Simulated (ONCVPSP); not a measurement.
Pseudopotential generation for V

System: vanadium (V, Z = 23), core [Ar], reference valence 3d3 4s1.75 (an ion of charge +0.25), valence charge 5.
Method: ONCV potential, LDA (Perdew-Zunger), scalar-relativistic, made with ONCVPSP 4.0.1.

**What the run reported**

- outcome: ended with an error
- hardware: 1 CPU thread, shared host
- wall time: 0.86 s

**What went wrong**

The generator stopped with the message “optimize: ERROR ps0norm > uunorm, code will stop”. In words: the continuity conditions at rc already need more norm inside rc than the all-electron wave has, so norm conservation cannot be met. It was at work on the p channel when it stopped.

**The input**
```
# ATOM AND REFERENCE CONFIGURATION
# atsym  z   nc   nv     iexc    psfile
  V 23.00    5    2        3      upf
#
#   n    l    f
    1    0    2.00
    2    0    2.00
    2    1    6.00
    3    0    2.00
    3    1    6.00
    3    2    3.00
    4    0    1.75
#
# PSEUDOPOTENTIAL AND OPTIMIZATION
# lmax
    2
#
#   l,   rc,      ep,       ncon, nbas, qcut
    0    2.70    0.00    5   10    2.80
    1    1.75    0.41    4    8    5.00
    2    1.75    0.00    4    9    7.90
#
# LOCAL POTENTIAL
# lloc, lpopt,  rc(5),   dvloc0
    4    1    1.45    2.00
#
# VANDERBILT-KLEINMAN-BYLANDER PROJECTORs
# l, nproj, debl
    0    3    0.90
    1    2    2.20
    2    3    1.50
#
# MODEL CORE CHARGE
# icmod, fcfact, rcfact
    3    4.00    1.45
#
# LOG DERIVATIVE ANALYSIS
# epsh1, epsh2, depsh
   -2.00    5.00    0.02
#
# OUTPUT GRID
# rlmax, drl
    6.00    0.01
#
# TEST CONFIGURATIONS
# ncnf
    4
# nvcnf
#   n    l    f
    2
    3    2    3.00
    4    0    2.00
#
    2
    3    2    3.00
    4    0    1.00
#
    2
    3    2    3.00
    4    0    0.00
#
    3
    3    2    3.00
    4    0    0.00
    4    1    2.00
#
```

Run as:
```bash
oncvpsp.x < V.dat > V.out
```

**Output (extracts)**
```
ONCVPSP  (Optimized Norm-Conservinng Vanderbilt PSeudopotential)
scalar-relativistic version 4.0.1

#   n    l    f        energy (Ha)
    1    0    2.00    -1.9671779E+02
    2    0    2.00    -2.2154179E+01
    2    1    6.00    -1.8543608E+01
    3    0    2.00    -2.6315148E+00
    3    1    6.00    -1.6807854E+00
    3    2    3.00    -2.6220131E-01
    4    0    1.75    -2.3338570E-01

Reference configufation results
  iterations    24
  all-electron total energy (Ha)   -9.47006913D+02

Begin loop to  construct optimized pseudo wave functions
and semi-local pseudopoentials for all angular momenta

   Wellstate for l =  0  n =  5
     eigenvalue =   0.6666
     asymptotic potential =   1.1666
     half-point radius =  4.3485

   Wellstate for l =  0  n =  6
     eigenvalue =   1.5666
     asymptotic potential =   2.0666
     half-point radius =  4.8184

Calculating optimized projector #   1

 for l=   0

    Fraction of norm inside rc  0.365107
    Optimizing pswf for qcut=   2.80 a_B^-1,  ecut=   3.93 Ha
    Residual kinetic energy error=  2.01D-04 Ha

    Energy error per electron        Cutoff
         Ha          eV             Ha
         0.01000     0.27211        1.97
         0.00100     0.02721        3.23
         0.00010     0.00272        4.61
         0.00001     0.00027       22.35

Calculating optimized projector #   2

 for l=   0

    Fraction of norm inside rc  0.282947
    Optimizing pswf for qcut=   2.80 a_B^-1,  ecut=   3.93 Ha
    Residual kinetic energy error=  1.18D-03 Ha

    Energy error per electron        Cutoff
         Ha          eV             Ha
         0.01000     0.27211        3.20
         0.00100     0.02721        4.32
         0.00010     0.00272       40.83
         0.00001     0.00027       51.49

Calculating optimized projector #   3

 for l=   0

    Fraction of norm inside rc  0.162731
    Optimizing pswf for qcut=   2.80 a_B^-1,  ecut=   3.93 Ha
    Residual kinetic energy error=  1.34D-02 Ha

    Energy error per electron        Cutoff
         Ha          eV             Ha
         0.01000     0.27211        4.21
         0.00100     0.02721       10.01
         0.00010     0.00272       39.90
         0.00001     0.00027       61.17

   Wellstate for l =  1  n =  5
     eigenvalue =   0.4100
     asymptotic potential =   0.9100
     half-point radius =  6.6016

   Wellstate for l =  1  n =  6
     eigenvalue =   2.6100
     asymptotic potential =   3.1100
     half-point radius =  3.9215

Calculating optimized projector #   1

 for l=   1

    Fraction of norm inside rc  0.052397
    Optimizing pswf for qcut=   5.01 a_B^-1,  ecut=  12.53 Ha

optimize: ERROR ps0norm > uunorm, code will stop
```

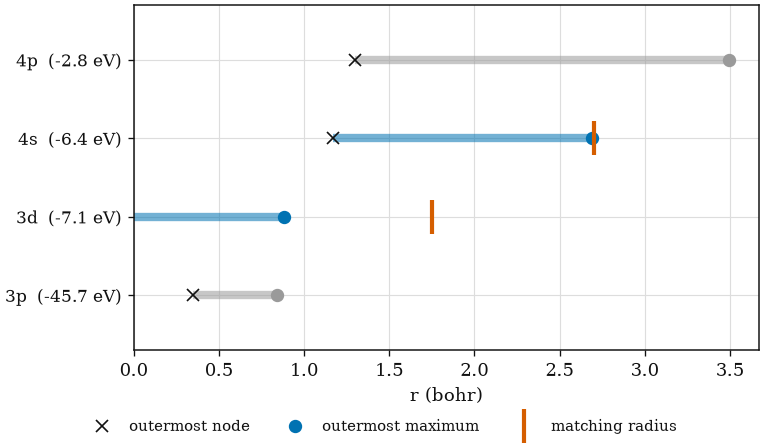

Figure 1. Outer shells of the all-electron reference atom: each bar runs from the outermost node (or the nucleus) to the outermost maximum of u(r); the tick is the radius chosen for the pseudo-wave. Shells without a tick have no pseudo-wave of their own. Levels, nodes and maxima are from ld1.x, scalar-relativistic.

- Radii against the shells: 3d: 1.75 bohr, outside the maximum; 4s: 2.70 bohr, outside the maximum.
